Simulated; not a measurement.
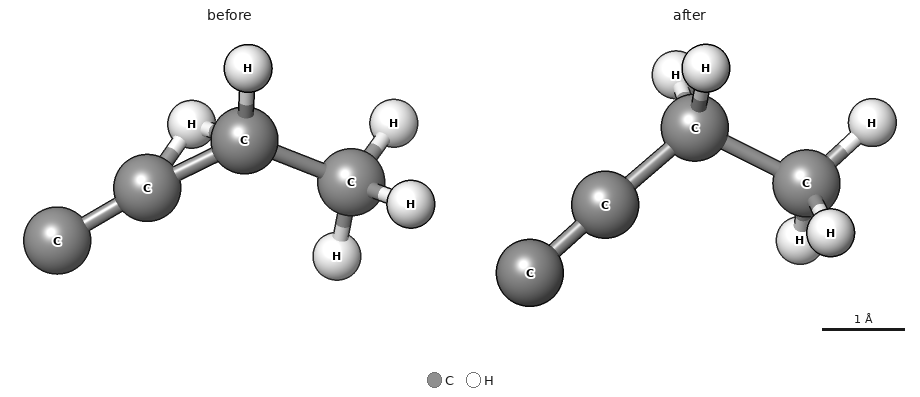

The structure of C4H5 (charge −1) before (left) and after (right) a relaxation, at one scale.

The picture is a ball-and-stick view, seen at a tilt.



Computed with an electronic-structure code, RKS PBE-D4/def2-SVPD.

The input:
```yaml
crystal:
  periodic: [false, false, false]
  atoms:
    - {symbol: C, position_ang: [-0.419610, 1.699308, -1.626859]}
    - {symbol: C, position_ang: [0.077131, 0.950228, -0.716632]}
    - {symbol: C, position_ang: [0.508148, 0.230947, 0.332949]}
    - {symbol: C, position_ang: [-0.202763, -0.985990, 0.850845]}
    - {symbol: H, position_ang: [0.744624, 0.132123, -0.623054]}
    - {symbol: H, position_ang: [1.408027, 0.542286, 0.864832]}
    - {symbol: H, position_ang: [0.400380, -1.909305, 0.799299]}
    - {symbol: H, position_ang: [-1.108026, -1.165724, 0.262739]}
    - {symbol: H, position_ang: [-0.519329, -0.891135, 1.904545]}
basis:
  gaussian: {orbitals: def2-SVPD}
total_charge: -1
hamiltonian: {xc: pbe, dispersion: d4}
relax: {f_tol: 0.03, max_steps: 250}
```

Launched with:
```bash
dft run in.yaml --threads 2 --pin off --events-out ev --progress --plain --max-ram 4352MiB
```

### Describe what moved and what it gained.

Over 8 geometry steps the energy falls by 4.148 eV. Largest force component: 9.6 eV/Å at the start, 0.02 eV/Å at the end. H5 moves most after the best rigid fit: 0.83 Å. Largest moves by element: H 0.83 Å, C 0.70 Å. Near-neighbour distances that change, for instance: C2–H5 1.060 → 2.146 Å, C3–H5 0.990 → 1.120 Å, C2–C3 1.343 → 1.468 Å, C3–C4 1.502 → 1.544 Å. Bonds break, among them: C2–H5 (1.06 → 2.15 Å). Bond angles that change, for instance: C2–C3–H5 51.4° → 111.4°, C2–C3–C4 123.5° → 113.9°, C4–C3–H6 117.0° → 107.6°.

The run behind this (9 atoms in its input) took 7.5 s (wall time) on 2 threads of Intel Xeon 6975P-C. The host was shared, so the time is rough. The program was a development build.
